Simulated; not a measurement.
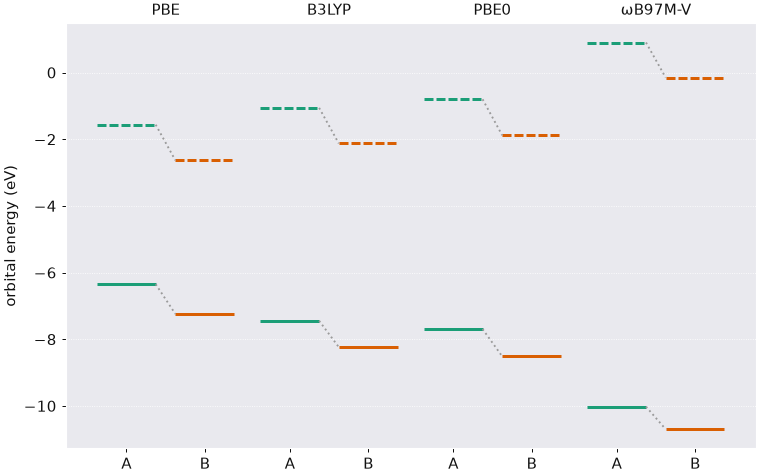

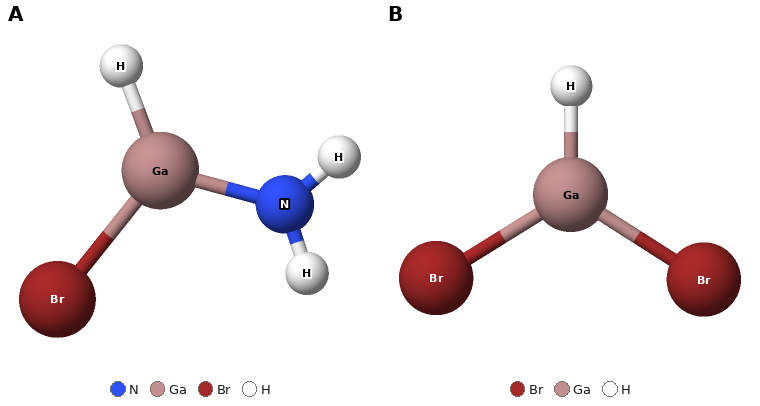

One change: A, GaNH₃Br (SMILES [NH2][GaH][Br]), becomes B, GaHBr₂ (SMILES [Br][GaH][Br]). NH₂ on Ga is replaced by Br. HOMO (solid) and LUMO (dashed) computed in def2-TZVPP at PBE0-D4/def2-TZVP geometries, both minima by their frequencies, gas phase. Empty levels above zero depend strongly on the basis.

Q: What does the change do to HOMO and LUMO?

A: PBE: the HOMO falls by 0.89 eV, the LUMO falls by 1.07 eV, and the separation goes from 4.79 to 4.61 eV. B3LYP: the HOMO falls by 0.79 eV, the LUMO falls by 1.07 eV, and the separation goes from 6.39 to 6.11 eV. PBE0: the HOMO falls by 0.82 eV, the LUMO falls by 1.08 eV, and the separation goes from 6.89 to 6.63 eV. ωB97M-V: the HOMO falls by 0.67 eV, the LUMO falls by 1.05 eV, and the separation goes from 10.92 to 10.55 eV.

Q: Do the functionals agree on the effect?

A: They agree on the direction for both levels; the HOMO shift lies between −0.89 and −0.67 eV and the LUMO shift between −1.08 and −1.05 eV, while the separations themselves differ by up to 6.1 eV between functionals.
